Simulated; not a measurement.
**C$_{4}$H$_{5}$ClF$_{2}$Si (SMILES CC#C[Si](F)(F)CCl): density, localisation and related maps**

Input file:

```
crystal:
  periodic: [false, false, false]
  atoms:
    - symbol: C
      position_ang: [-2.440497, 0.330736, -1.865753]
    - symbol: C
      position_ang: [-1.144875, 0.063976, -1.264319]
    - symbol: C
      position_ang: [-0.058796, -0.156226, -0.757667]
    - symbol: C
      position_ang: [1.421383, -1.907287, 1.273201]
    - symbol: Cl
      position_ang: [0.168481, -1.510261, 2.515910]
    - symbol: F
      position_ang: [2.115287, 0.800385, 0.740069]
    - symbol: F
      position_ang: [2.611685, -0.955629, -1.090303]
    - symbol: Si
      position_ang: [1.520546, -0.520847, 0.025493]
    - symbol: H
      position_ang: [-3.250796, -0.109974, -1.262639]
    - symbol: H
      position_ang: [-2.621734, 1.415258, -1.939735]
    - symbol: H
      position_ang: [-2.498902, -0.094755, -2.880679]
    - symbol: H
      position_ang: [2.380670, -2.056404, 1.790035]
    - symbol: H
      position_ang: [1.135404, -2.855786, 0.795540]
basis:
  gaussian:
    orbitals: def2-SVPD
hamiltonian:
  xc: pbe0
output:
  forces: true
  orbitals: {seedname: orbitals}
```

Command:

```sh
dft run input.yaml --threads 4 --pin off --max-ram 7830MiB --events-out events.jsonl --progress --plain --runs-dir runs
```

Geometry: B3LYP-D3(BJ)/def2-SVP.

The calculation used isolated molecule in a Gaussian basis; Kohn-Sham density functional theory, functional PBE0.

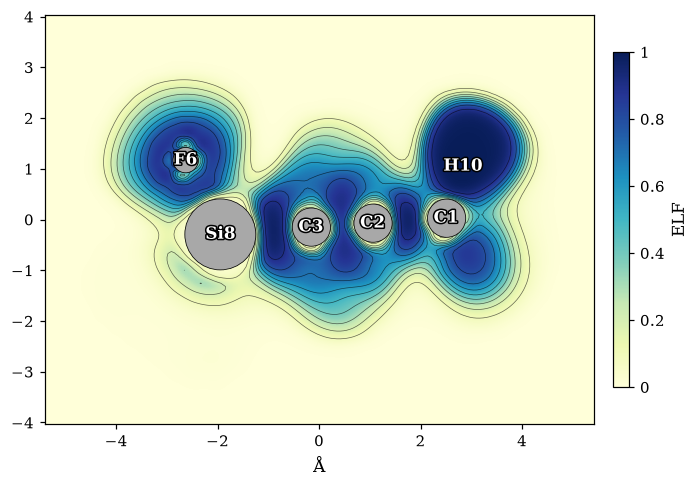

Figure 1. ELF on the plane of atoms C3, Si8 and F6. Grey discs cover the atomic cores.

Question: Describe what can be read from this map.

Answer: The plane passes through C, F, Si and H nuclei.
C–C (1.22 Å): the ELF peaks at about 0.85 between the atoms; a short, multiple covalent bond.
Si–F (1.62 Å): the ELF peaks at about 0.85 in the valence shell of F, 0.6 Å from its nucleus, and is about 0.45 at the midpoint.
C–Si (1.80 Å): the ELF peaks at about 0.95 between the atoms; localised, covalent bonding.
C–H (1.10 Å): the ELF climbs to about 1 towards the hydrogen, as it does in any bond to H; an ordinary covalent bond to hydrogen.
The ELF also peaks beside F6, away from the bonds: lone-pair regions.

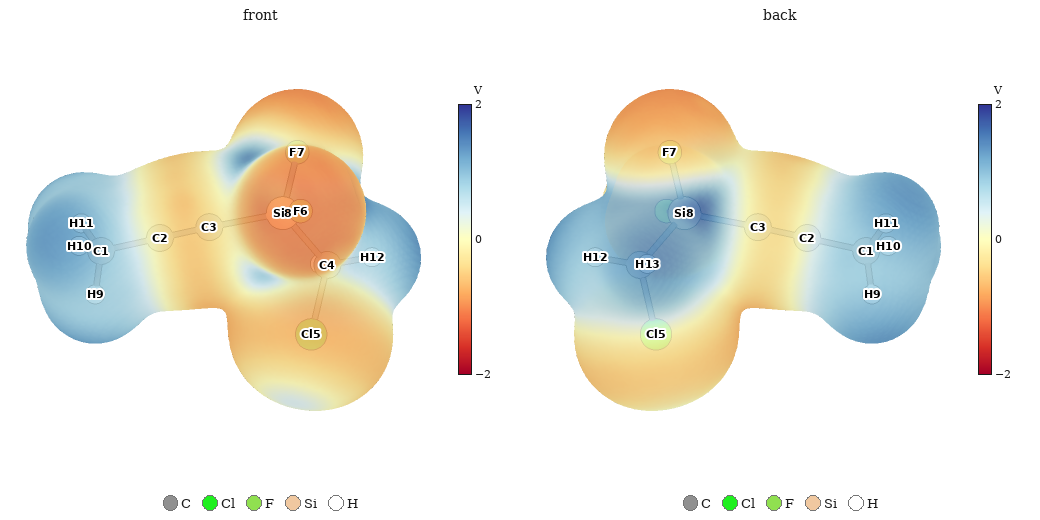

Figure 2. The molecular electrostatic potential painted on the density surface at 0.002 e/bohr³, seen from the front and from behind; the colour scale runs from red (negative) to blue (positive).

Question: Describe the electrostatic potential map.

Answer: The most negative region (about −1.0 V) lies over F6, the most positive (about +1.5 V) over Si8. Cl5 shows a σ-hole: about +0.4 V at the tip opposite its bond, against about −0.6 V on its flanks.

Question: How polar is the molecule by this calculation?

Answer: Its dipole moment is 3.19 D.

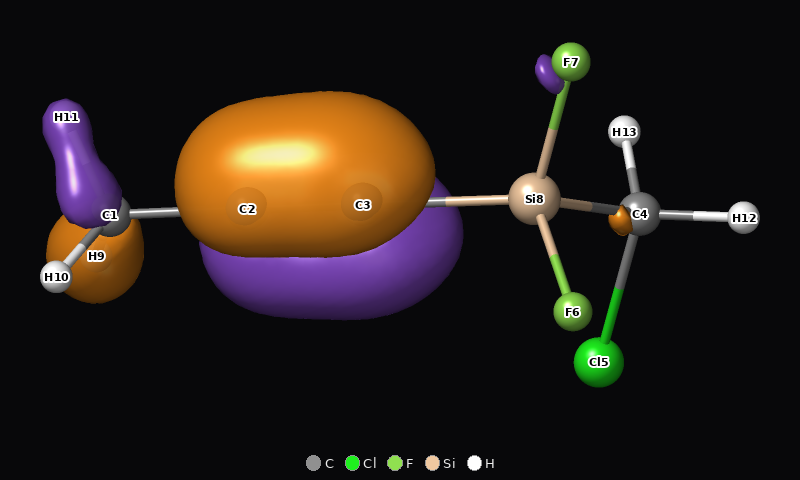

Figure 3. The HOMO−1 at ±0.15 Å⁻³ᐟ² (orange and purple are the two phases), seen from one side.

Question: What is the character of this orbital?

Answer: It lies mainly on C3 (about 40 %), C2 (about 35 %) and C1 (about 5 %); π-bonding across C3–C2. Its energy is −8.43 eV.

Run time: the run behind this (13 atoms in its input) took 6.9 s of wall time on 4 threads of Arm Neoverse V1. The host was shared, so the time is rough. The program was a development build.
